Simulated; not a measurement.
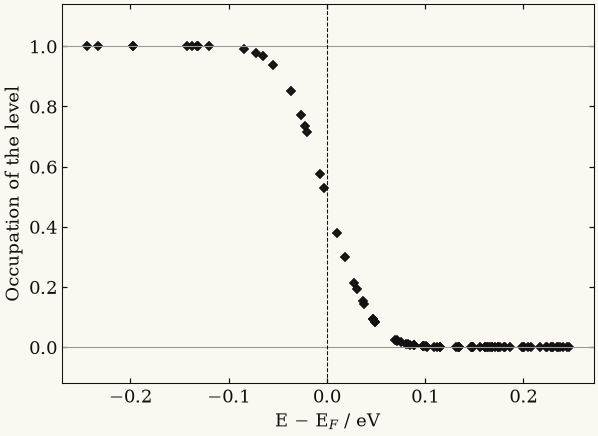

Occupations of the one-electron levels of the k mesh against their energy, from a run on CeRu₂, space group Fd-3m, 6 atoms in the cell, with the program.

Question: Name the smearing function and its width.

Answer: Gaussian smearing with a width of 0.05 eV. The occupations stay between 0 and 1 and die off fast, as an error function; the slope at the Fermi level is 1/(√π × width).

Run time: the run behind this (6 atoms in its input) took 16 s of wall time on 4 threads of Arm Neoverse V2, with a peak memory of 0.69 GiB. The host was shared with other jobs. The program was a development build.
